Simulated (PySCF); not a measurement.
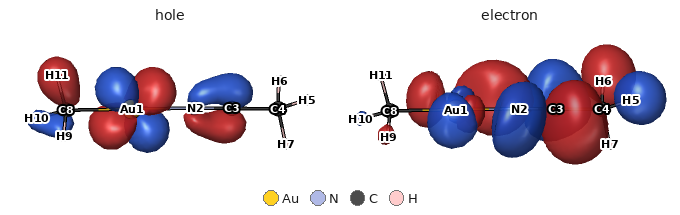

*Au(NCMe)Me (C3H6AuN). Leading natural transition orbital pair of S₃ (TDA singlet states); the surfaces enclose about 78 % of each orbital's density.*

Computed with PySCF, PBE0/def2-SVP, geometry: GFN2-xTB. Core potentials replace the inner electrons of Au; spin–orbit coupling isn't included. This is a single-reference result, which may miss multireference character in this system. No frequency check shows the geometry to be a minimum. GFN2-xTB bond lengths at metals and heavier atoms can be off by up to 0.1 Å and shapes distorted, which carries into these values. Without diffuse functions Rydberg states are missing, so the states' numbers hold for this basis only.

Geometry (Å), atoms numbered from 1:

```
Au1     -0.4940    0.0011    0.0001
N2       1.4422    0.0167   -0.0002
C3       2.5905    0.0009   -0.0002
C4       4.0192   -0.0165    0.0001
H5       4.3850    0.2382    0.9986
H6       4.3850    0.7442   -0.7064
H7       4.3848   -0.9854   -0.2921
C8      -2.5110   -0.0180   -0.0003
H9      -2.9402   -0.7174    0.6979
H10     -2.9401   -0.2456   -0.9703
H11     -2.9400    0.9633    0.2724
```

**What kind of excitation is it, and where does it lie?**

5.75 eV (216 nm), f = 0.000 (very weak), metal-to-ligand charge transfer; the leading pair carries 64 %; hole on Au1 (67 %), C3 (10 %) and N2 (7 %), electron on C3 (33 %), N2 (27 %) and Au1 (19 %) (shares are of the whole state, not of the leading pair alone); their centroids lie 2.1 Å apart; S₄ and S₅ lie within 0.1 eV of it. In canonical orbitals it is mainly HOMO−1 → LUMO (62 %). The HOMO–LUMO gap is 5.98 eV.

Cost: the PySCF run behind this (11 atoms in its input) needed 4.9 min of wall time on one thread of Intel Xeon at 2.5 GHz (Skylake/Cascade Lake). The host was shared, so the time is rough.
